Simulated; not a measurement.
# Thickness series of a ZrB2/Be2C/TiC junction, part 3 of 7

How fast does the current through ZrB2/Be2C/TiC fall with each added layer? The lower electrode is ZrB2 AlB2(0001), the upper one TiC rock salt(111); the barrier is Be2C fluorite(111) (whole trilayers). In the first transport cell, after relaxation, the nearest pair of electrode and barrier is B–C at 1.84 Å, along the normal, at the lower face and C–Be at 1.81 Å, along the normal, at the upper one. All share a net of side 3.18 Å, which strains the lower electrode by +0.0 %, the upper one by +3.9 % and the barrier by +3.9 %, against typed lattice constants near PBE's. The first steps treat the bulk electrodes alone.

PBE DFT, plane waves, PAW files (the session's first sound run).

So far: Starting point; The strained electrode, 3 atoms, electrode ZrB2 AlB2(0001); Layer spacing of the electrode, 6 atoms, electrode TiC rock salt(111).

### 4. Relaxing the interfaces

System of this step: ZrB2/Be2C/TiC. The cell holds 19 atoms: 2 Zr, 4 B, 6 Be, 5 C and 2 Ti. Cell: a = 3.180 Å, b = 3.180 Å, c = 33.924 Å, α = 90.0°, β = 90.0°, γ = 120.0°. Vacuum lies along c.

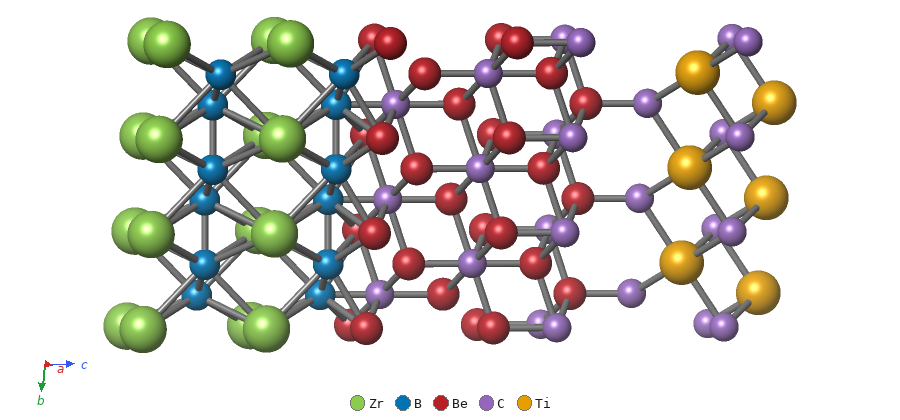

The cell of this step (zirconium green, boron blue, beryllium red, carbon purple, titanium orange). 1×3×1 cells are drawn. Some periodic images of atoms are drawn too.

Tunnelling depends exponentially on distance, so the interfaces are relaxed first. A short slab in vacuum serves: only the barrier and the layers next to it are taken over, and later cells can add or drop layers in the barrier's middle. The dipole correction removes the field that unlike faces would set up across the vacuum.

input.yaml

```yaml
crystal:
  lattice:
    - [3.18, 0.0, 0.0]
    - [-1.59, 2.753960784, 0.0]
    - [0.0, 0.0, 33.9244157694]
  atoms:
    - { symbol: Zr, position: [0.0, 0.0, 0.2358183573] }
    - { symbol: B, position: [0.33333333, 0.66666667, 0.2881405554] }
    - { symbol: B, position: [0.66666667, 0.33333333, 0.2881405554] }
    - { symbol: Zr, position: [0.0, 0.0, 0.3404627534] }
    - { symbol: B, position: [0.33333333, 0.66666667, 0.3927849514] }
    - { symbol: B, position: [0.66666667, 0.33333333, 0.3927849514] }
    - { symbol: Be, position: [0.0, 0.0, 0.4252099756] }
    - { symbol: C, position: [0.33333333, 0.66666667, 0.443134779] }
    - { symbol: Be, position: [0.66666667, 0.33333333, 0.4610595825] }
    - { symbol: Be, position: [0.33333333, 0.66666667, 0.4969091894] }
    - { symbol: C, position: [0.66666667, 0.33333333, 0.5148339929] }
    - { symbol: Be, position: [0.0, 0.0, 0.5327587964] }
    - { symbol: Be, position: [0.66666667, 0.33333333, 0.5686084033] }
    - { symbol: C, position: [0.0, 0.0, 0.5865332068] }
    - { symbol: Be, position: [0.33333333, 0.66666667, 0.6044580103] }
    - { symbol: C, position: [0.33333333, 0.66666667, 0.6566328218] }
    - { symbol: Ti, position: [0.66666667, 0.33333333, 0.6924824288] }
    - { symbol: C, position: [0.0, 0.0, 0.7283320357] }
    - { symbol: Ti, position: [0.33333333, 0.66666667, 0.7641816427] }
kpoints:
  mp_grid: { grid: [8, 8, 1] }
scf:
  occupations: { method: fermi_dirac, width: 0.1 }
  max_iter: 150
hamiltonian:
  xc: pbe
efield:
  axis: 3
  dipole_correction: true
relax:
  f_tol: 0.04
  max_steps: 60
output:
  forces: true
```

The run is started by

```sh
$ dft run input.yaml --threads 4 --pin off --max-ram 10240MiB --backend cpu --events-out ev --progress --plain --runs-dir out
```

Numbers of over 12 decimals in the logs are rounded to 6 here.

The program printed:

```text
[...]
Crystal: 19 atoms, lattice volume = 297.096 Å³
Basis set: ecut = 420 eV, 5873 PW (Γ), exchange–correlation on 48×48×480 points (8 copies of the dense FFT grid, shifted against one another)
Bands: 65, of which v1, the nominal top of the filled ones, is band 46 counted from 1 (45 counted from 0)
Symmetry: 6 space group operations
[...]
k-points: 10 of 64 (time reversal used)
[...]
SCF iter   1: F=—  HF=-15802.180974 eV  |F-HF|=—  |Δ(HF+E_count)|=         —  Δρ=1.23e-2  dr2=2.79e1  ethr=1.77e-3  p=0.050 e·Å  D=3.02e-2 V/Å  ΔV_dip=-1.03 eV  dr2_dipole=1.75e1  V_vac-E_F(+/−)=4.30/5.32 eV  ⟨swp⟩=10.4  Hψ=3748  notcnv=0  defer=7
efield: sawtooth ramp at fractional position 0.9500 (placed from the atoms, in the widest stretch of the axis that holds none; the zero of the levels goes with the place), width 0.1000; the density the first Hamiltonian is built on has a dipole p = 0.050 e·Å; the dipole correction subtracts the counter field D = 3.02e-2 V/Å, which shifts the + side's vacuum level by -1.03 eV against the − side's; the planar-averaged density in the ramp window peaks in size at 2.2e-4 e/Å³
[...]
SCF iter   2: F=—  HF=-15801.926398 eV  |F-HF|=—  |Δ(HF+E_count)|=   2.55e-1  Δρ=3.03e-3  dr2=3.93e-1  ethr=1.77e-3  p=0.013 e·Å  D=7.61e-3 V/Å  ΔV_dip=-0.26 eV  dr2_dipole=5.37e-3  V_vac-E_F(+/−)=4.34/4.59 eV  ⟨swp⟩=2.7  Hψ=914  notcnv=0  defer=29
[...]
SCF iter   8: F=-15801.925414 eV  HF=-15801.925420 eV  |F-HF|=5.94e-6  |Δ(HF+E_count)|=   7.75e-7  Δρ=2.98e-5  dr2=5.31e-6  ethr=4.35e-8  p=0.003 e·Å  D=1.96e-3 V/Å  ΔV_dip=-0.07 eV  dr2_dipole=1.76e-6  V_vac-E_F(+/−)=4.36/4.42 eV  ⟨swp⟩=4.2  Hψ=1920  notcnv=0
WARN: efield: at this solve's end the planar-averaged density reaches 1.43e-5 e/Å³ inside the ramp window [0.9205, 0.0795] (bound 1e-5 e/Å³); the window's nearer edge stands 5.30 Å from this solve's nearest atom along the axis. Its work functions, free energy, forces, stress, dipole, levels and responses can be off, and this figure does not tell by how much. A short vacuum, a low `basis.ecutwfc` or `basis.ecutrho_ratio` and negative occupations (`scf.occupations.method`) can put density there. See the manual's quickstart, § The vacuum guard
SCF 1 converged in 8 iterations: F = -15801.925414 eV  dr2 = 5.31e-6
[...]
relax step   1: F+E_penalty+E_count = -15801.92541403 eV  Δ(F+E_penalty+E_count) = +0.000e0 eV  max|allowed force component| = 3.791e0 eV/Å  Δτ_max = 0.0000 Å  (8 SCF iters, dr2 threshold 4.00e-5 eV, accepted)
[...]
SCF iter   1: F=—  HF=-15803.236324 eV  |F-HF|=—  |Δ(HF+E_count)|=         —  Δρ=1.47e-2  dr2=5.50e0  ethr=3.10e-3  p=0.003 e·Å  D=1.96e-3 V/Å  ΔV_dip=-0.07 eV  dr2_dipole=3.51e-1  V_vac-E_F(+/−)=4.44/4.50 eV  ⟨swp⟩=4.1  Hψ=1689  notcnv=0  defer=27
efield: sawtooth ramp at fractional position 0.9500 (handed on by an earlier solve), width 0.1000; the density the first Hamiltonian is built on has a dipole p = 0.003 e·Å; the dipole correction subtracts the counter field D = 1.96e-3 V/Å, which shifts the + side's vacuum level by -0.07 eV against the − side's; the planar-averaged density in the ramp window peaks in size at 1.6e-5 e/Å³
[...]
SCF iter   2: F=—  HF=-15803.074080 eV  |F-HF|=—  |Δ(HF+E_count)|=   1.62e-1  Δρ=8.77e-3  dr2=2.41e0  ethr=3.10e-3  p=0.007 e·Å  D=4.46e-3 V/Å  ΔV_dip=-0.15 eV  dr2_dipole=8.69e-1  V_vac-E_F(+/−)=4.12/4.27 eV  ⟨swp⟩=2.4  Hψ=1115  notcnv=0  defer=30
[...]
SCF iter   7: F=-15803.012306 eV  HF=-15803.012332 eV  |F-HF|=2.64e-5  |Δ(HF+E_count)|=   3.11e-5  Δρ=3.81e-5  dr2=2.41e-5  ethr=1.09e-7  p=0.008 e·Å  D=4.59e-3 V/Å  ΔV_dip=-0.16 eV  dr2_dipole=1.27e-5  V_vac-E_F(+/−)=4.27/4.42 eV  ⟨swp⟩=3.6  Hψ=2333  notcnv=0
[...]
SCF 2 converged in 7 iterations: F = -15803.012306 eV  dr2 = 2.41e-5
relax step   2: F+E_penalty+E_count = -15803.01230579 eV  Δ(F+E_penalty+E_count) = -1.087e0 eV  max|allowed force component| = 2.185e0 eV/Å  Δτ_max = 0.1949 Å  (7 SCF iters, dr2 threshold 1.00e-4 eV, accepted)
SCF iter   1: F=—  HF=-15804.242028 eV  |F-HF|=—  |Δ(HF+E_count)|=         —  Δρ=2.02e-2  dr2=5.81e0  ethr=3.10e-3  p=0.008 e·Å  D=4.59e-3 V/Å  ΔV_dip=-0.16 eV  dr2_dipole=6.36e-2  V_vac-E_F(+/−)=4.30/4.45 eV  ⟨swp⟩=4.5  Hψ=1843  notcnv=0  defer=28
[...]
SCF iter   9: F=-15803.783075 eV  HF=-15803.783086 eV  |F-HF|=1.08e-5  |Δ(HF+E_count)|=   4.81e-6  Δρ=2.43e-5  dr2=8.70e-6  ethr=1.09e-7  p=0.016 e·Å  D=9.65e-3 V/Å  ΔV_dip=-0.33 eV  dr2_dipole=3.71e-6  V_vac-E_F(+/−)=4.09/4.42 eV  ⟨swp⟩=3.1  Hψ=2045  notcnv=0
[...]
SCF 3 converged in 9 iterations: F = -15803.783075 eV  dr2 = 8.70e-6
relax step   3: F+E_penalty+E_count = -15803.78307488 eV  Δ(F+E_penalty+E_count) = -7.708e-1 eV  max|allowed force component| = 7.287e-1 eV/Å  Δτ_max = 0.1949 Å  (9 SCF iters, dr2 threshold 1.00e-4 eV, accepted)
[...]
relax step   4: F+E_penalty+E_count = -15803.96634006 eV  Δ(F+E_penalty+E_count) = -1.833e-1 eV  max|allowed force component| = 7.908e-1 eV/Å  Δτ_max = 0.2000 Å  (7 SCF iters, dr2 threshold 5.91e-5 eV, accepted)
[...]
relax step   5: F+E_penalty+E_count = -15804.05597016 eV  Δ(F+E_penalty+E_count) = -8.963e-2 eV  max|allowed force component| = 3.057e-1 eV/Å  Δτ_max = 0.0977 Å  (6 SCF iters, dr2 threshold 6.96e-5 eV, accepted)
[...]
relax step   6: F+E_penalty+E_count = -15804.07752620 eV  Δ(F+E_penalty+E_count) = -2.156e-2 eV  max|allowed force component| = 2.775e-1 eV/Å  Δτ_max = 0.0821 Å  (7 SCF iters, dr2 threshold 1.40e-5 eV, accepted)
[...]
relax step   7: F+E_penalty+E_count = -15804.09030447 eV  Δ(F+E_penalty+E_count) = -1.278e-2 eV  max|allowed force component| = 1.381e-1 eV/Å  Δτ_max = 0.0197 Å  (6 SCF iters, dr2 threshold 1.15e-5 eV, accepted)
[...]
relax step   8: F+E_penalty+E_count = -15804.09348296 eV  Δ(F+E_penalty+E_count) = -3.178e-3 eV  max|allowed force component| = 6.757e-2 eV/Å  Δτ_max = 0.0184 Å  (6 SCF iters, dr2 threshold 4.73e-6 eV, accepted)
SCF iter   1: F=—  HF=-15804.096970 eV  |F-HF|=—  |Δ(HF+E_count)|=         —  Δρ=1.50e-3  dr2=9.02e-2  ethr=2.87e-4  p=0.020 e·Å  D=1.21e-2 V/Å  ΔV_dip=-0.41 eV  dr2_dipole=3.27e-2  V_vac-E_F(+/−)=4.03/4.44 eV  ⟨swp⟩=2.4  Hψ=1091  notcnv=0  defer=49
[...]
SCF iter   8: F=-15804.094744 eV  HF=-15804.094744 eV  |F-HF|=2.50e-8  |Δ(HF+E_count)|=   2.68e-8  Δρ=1.89e-6  dr2=3.82e-8  ethr=1.09e-10  p=0.019 e·Å  D=1.19e-2 V/Å  ΔV_dip=-0.40 eV  dr2_dipole=2.30e-9  V_vac-E_F(+/−)=4.03/4.43 eV  ⟨swp⟩=4.2  Hψ=1847  notcnv=0
[...]
SCF 9 converged in 8 iterations: F = -15804.094744 eV  dr2 = 3.82e-8
relax step   9: F+E_penalty+E_count = -15804.09474433 eV  Δ(F+E_penalty+E_count) = -1.261e-3 eV  max|allowed force component| = 1.154e-2 eV/Å  Δτ_max = 0.0139 Å  (8 SCF iters, accepted)
SCF converged after 8 iterations
Free energy (F): -15804.094744 eV
[...]
Internal energy: -15803.824758 eV  (E = F + TS)
E sigma→0 (E₀):  -15803.959751 eV
Entropy (-TS):   -0.269986 eV (-14.210 meV/atom)
Fermi energy:    5.434435 eV
Dipole field:    D = 0.011806 V/Å  (p = 0.019384 e·Å, saw-weighted, corrected)
Work function:   Φ+ = 4.0271 eV   Φ− = 4.4275 eV
Levels:          The Fermi level and band energies are counted from a zero that moves with the ramp; work functions are not
Vacuum region:   at the solve's end the planar-averaged density reaches 2.73e-5 e/Å³ inside the ramp window [0.9205, 0.0795] (bound 1e-5 e/Å³)
[...]
--- Forces (eV/Å), atoms counted from 1 ---
  atom   1  Zr     0.00000000     0.00000000     0.00304699
  atom   2  B     -0.00000000     0.00000000    -0.00369816
  atom   3  B      0.00000000    -0.00000000     0.00038693
  atom   4  Zr    -0.00000000     0.00000000     0.00446061
  atom   5  B     -0.00000000     0.00000000    -0.00461613
  atom   6  B      0.00000000    -0.00000000    -0.01153882
  atom   7  Be    -0.00000000     0.00000000    -0.00005222
  atom   8  C      0.00000000    -0.00000000     0.00425836
  atom   9  Be     0.00000000    -0.00000000     0.00867243
  atom  10  Be    -0.00000000     0.00000000     0.00324759
  atom  11  C     -0.00000000     0.00000000    -0.00701792
  atom  12  Be     0.00000000    -0.00000000     0.00026163
  atom  13  Be    -0.00000000     0.00000000     0.00253938
  atom  14  C     -0.00000000     0.00000000    -0.00341573
  atom  15  Be     0.00000000    -0.00000000    -0.00583414
  atom  16  C     -0.00000000     0.00000000     0.00877746
  atom  17  Ti     0.00000000    -0.00000000    -0.00050157
  atom  18  C     -0.00000000     0.00000000    -0.00169514
  atom  19  Ti     0.00000000    -0.00000000     0.00281057
  max |Σ_I F_I| component: 9.21e-5 eV/Å
--- Relaxed structure (9 steps of the walk, 9 accepted, 0 SCFs on fresh bases) ---
  F+E_penalty+E_count = -15804.09474433 eV   max|allowed force component| = 1.154e-2 eV/Å
  atoms:
    - { symbol: Zr, position: [-3.627730332955783e-17, -2.921639542160517e-17, 0.228295] }
    - { symbol: B, position: [0.333333, 0.666667, 0.278609] }
    - { symbol: B, position: [0.666667, 0.333333, 0.277440] }
    - { symbol: Zr, position: [-3.913509610970974e-17, -2.9216395421604855e-17, 0.331491] }
    - { symbol: B, position: [0.333333, 0.666667, 0.387645] }
    - { symbol: B, position: [0.666667, 0.333333, 0.376181] }
    - { symbol: Be, position: [-2.223424641304894e-17, -2.921639542160375e-17, 0.424800] }
    - { symbol: C, position: [0.333333, 0.666667, 0.441826] }
    - { symbol: Be, position: [0.666667, 0.333333, 0.462882] }
    - { symbol: Be, position: [0.333333, 0.666667, 0.501651] }
    - { symbol: C, position: [0.666667, 0.333333, 0.515794] }
    - { symbol: Be, position: [-1.1452107727659633e-17, -2.92163954216061e-17, 0.537811] }
    - { symbol: Be, position: [0.666667, 0.333333, 0.577765] }
    - { symbol: C, position: [-1.4058093978754907e-17, -2.9216395421605607e-17, 0.590265] }
    - { symbol: Be, position: [0.333333, 0.666667, 0.615310] }
    - { symbol: C, position: [0.333333, 0.666667, 0.668638] }
    - { symbol: Ti, position: [0.666667, 0.333333, 0.692479] }
    - { symbol: C, position: [2.0907683855078148e-18, -2.9216395421610796e-17, 0.740245] }
    - { symbol: Ti, position: [0.333333, 0.666667, 0.764140] }
```

Run time: 31 s. Hardware: 4 threads of Arm Neoverse V2, shared host; peak memory 0.85 GiB; 2 min of CPU time.

Relaxation path:

| step | energy less that of the first step (eV) | largest force component (eV/Å) |
| --- | --- | --- |
| 1 | 0.0000 | 3.7910 |
| 2 | -1.0869 | 2.1852 |
| 3 | -1.8577 | 0.7287 |
| 4 | -2.0409 | 0.7908 |
| 5 | -2.1306 | 0.3057 |
| 6 | -2.1521 | 0.2775 |
| 7 | -2.1649 | 0.1381 |
| 8 | -2.1681 | 0.0676 |
| 9 | -2.1693 | 0.0115 |

Forces are held to the 6 operations that the run works with; a distortion that breaks them can't arise in this run.

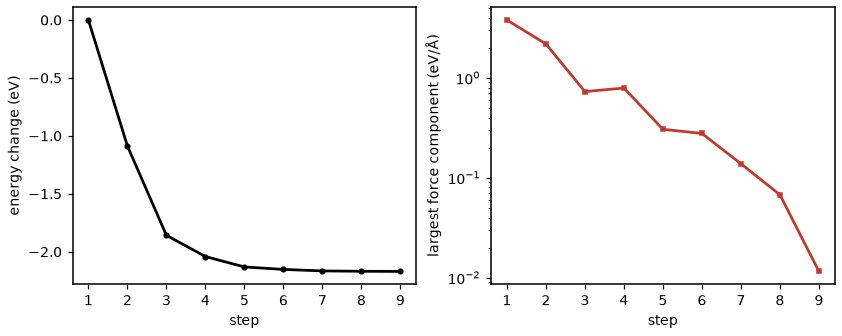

Energy and largest force along the relaxation.

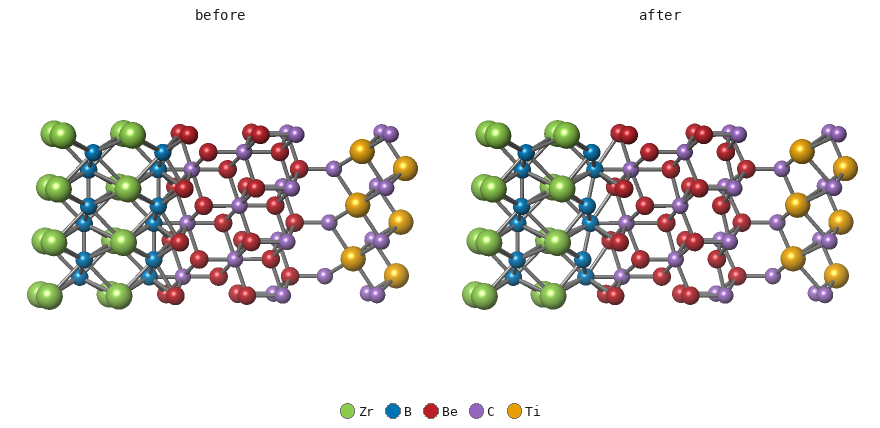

The structure before and after the relaxation, drawn at the same scale. Bonds to atoms that aren't drawn are left out.

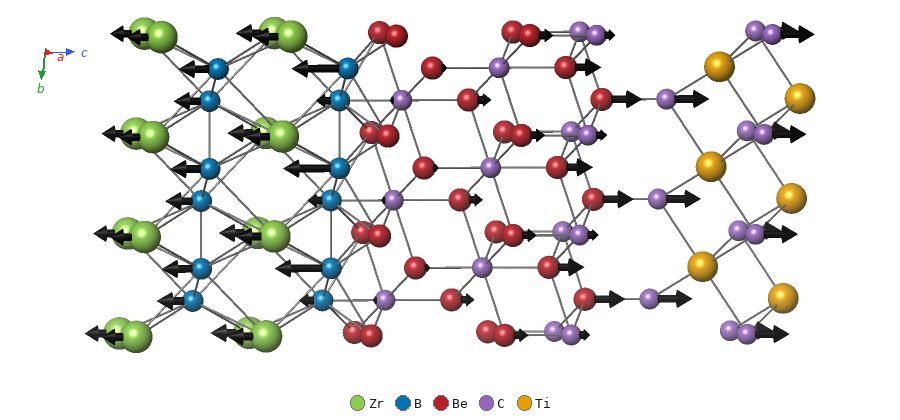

Displacements in the relaxation, exaggerated; the longest in the cell stands for 0.56 Å. 1×3×1 cells are drawn. Some periodic images of atoms are drawn too.

The atoms that moved most (Å):

| atom | dx | dy | dz | length |
| --- | --- | --- | --- | --- |
| B6 | 0.000 | 0.000 | -0.563 | 0.563 |
| C16 | 0.000 | 0.000 | 0.407 | 0.407 |
| C18 | 0.000 | 0.000 | 0.404 | 0.404 |
| Be15 | 0.000 | 0.000 | 0.368 | 0.368 |
| B3 | 0.000 | 0.000 | -0.363 | 0.363 |
| B2 | 0.000 | 0.000 | -0.323 | 0.323 |
| Be13 | 0.000 | 0.000 | 0.311 | 0.311 |
| Zr4 | 0.000 | 0.000 | -0.304 | 0.304 |

Numbers from this step:

```
free energy  : -15804.0947 eV
Fermi energy : 5.434 eV
```

The largest force component on a free atom ends at 0.012 eV/Å. At one or more of this run's solves the program warned of density in the dipole ramp over its bound, where dipole, forces and levels can be off.

[end of part 3 of 7]

[Logs are printed without paths, hosts, clocks, repeated set-up lines and the standing remarks that a program may print on its own settings, such as how far it seeks lower states.]

[Hosts, paths, dates, database ids (printed as entryN), source tags and the programs' standing remarks are cut or masked in the printed files.]
